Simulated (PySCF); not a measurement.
C3H7GeN3 (SMILES Cc1c[n]([GeH3])nn1)

```yaml
atoms:
  - { symbol: C, position_ang: [2.6454, 0.1836, 0.5912] }
  - { symbol: C, position_ang: [1.2189, -0.1484, 0.3464] }
  - { symbol: C, position_ang: [0.0808, 0.6081, 0.5346] }
  - { symbol: N, position_ang: [-0.9429, -0.1817, 0.1397] }
  - { symbol: Ge, position_ang: [-2.7774, -0.0641, 0.0614] }
  - { symbol: N, position_ang: [-0.4439, -1.3589, -0.2664] }
  - { symbol: N, position_ang: [0.8256, -1.3425, -0.1459] }
  - { symbol: H, position_ang: [2.9547, 1.0193, -0.0352] }
  - { symbol: H, position_ang: [3.2563, -0.6828, 0.3555] }
  - { symbol: H, position_ang: [2.8000, 0.4611, 1.6328] }
  - { symbol: H, position_ang: [-0.0757, 1.6038, 0.8993] }
  - { symbol: H, position_ang: [-3.1442, -1.2087, -0.8012] }
  - { symbol: H, position_ang: [-3.1020, 1.2775, -0.5148] }
  - { symbol: H, position_ang: [-3.2964, -0.1667, 1.4603] }
```

Geometry: GFN2-xTB.

Method: PySCF, CAM-B3LYP/def2-SVPD, SCF density, gas phase.

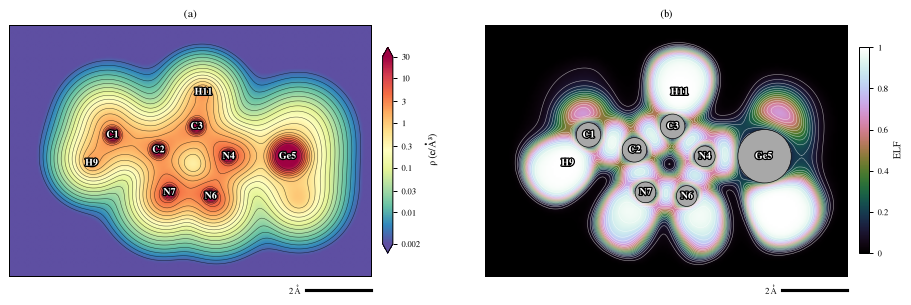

Figure 1. (a) total electron density; (b) ELF on the plane of atoms C3, N4 and N6. Grey discs cover the atomic cores in the ELF map.

> What does the map show?

- The plane passes through C, N, Ge and H nuclei.
- N–N (1.28 Å): ρ is about 3 e/Å³ halfway; the ELF peaks at about 0.90 between the atoms (localised, covalent bonding).
- C–N (1.35 Å): ρ is about 2.4 e/Å³ halfway; the ELF peaks at about 0.90 between the atoms: localised, covalent bonding.
- C–C (1.38 Å): ρ at the midpoint is about 2.1 e/Å³; the ELF peaks at about 0.95 between the atoms, as expected for a covalent bond.
- Ge–N (1.84 Å): ρ is about 0.95 e/Å³ halfway; the ELF peaks at about 0.95 in the valence shell of N, 0.6 Å from its nucleus, and is about 0.50 at the midpoint.
- C–H (1.07 Å): ρ at the midpoint is about 2 e/Å³; the ELF climbs to about 1 towards the hydrogen, as it does in any bond to H: an ordinary covalent bond to hydrogen.
- The ELF also peaks beside N6 and N7, away from the bonds: lone-pair regions.

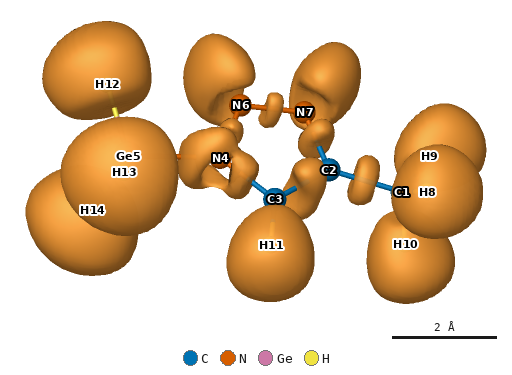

Figure 2. Isosurface of the electron localisation function at 0.8 (orange), seen at an oblique angle. Core shells and regions of very low density are left out.

> Identify the bonds, lone pairs and shells in this picture.

The ELF exceeds this value in two regions between bonded C–C atoms (shared pairs), one region between bonded C–N atoms (shared pairs), two regions between bonded N–N atoms (shared pairs), seven regions around hydrogen nuclei, one region on N in which the atom's valence shell and bonds are merged and two lobes on N, pointing away from the bonds (lone pairs).

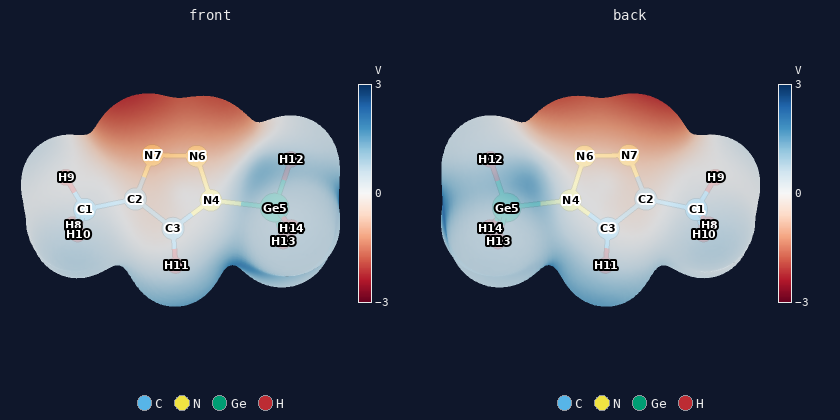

Figure 3. The electrostatic potential painted on the density surface at 0.002 e/bohr³, seen from the front and from behind; red is negative and blue positive.

> Where is the surface potential most negative and most positive?

The most negative region (about −2.1 V) lies over N7, the most positive (about +2.1 V) over Ge5. N7 is a likely acceptor of a hydrogen bond.

Run time: the TDDFT CAM-B3LYP/def2-SVPD run behind this (14 atoms in its input) took 43 s of wall time on one thread of Intel Xeon 6975P-C, with a peak memory of 0.96 GiB. The host was shared, so the time is rough.
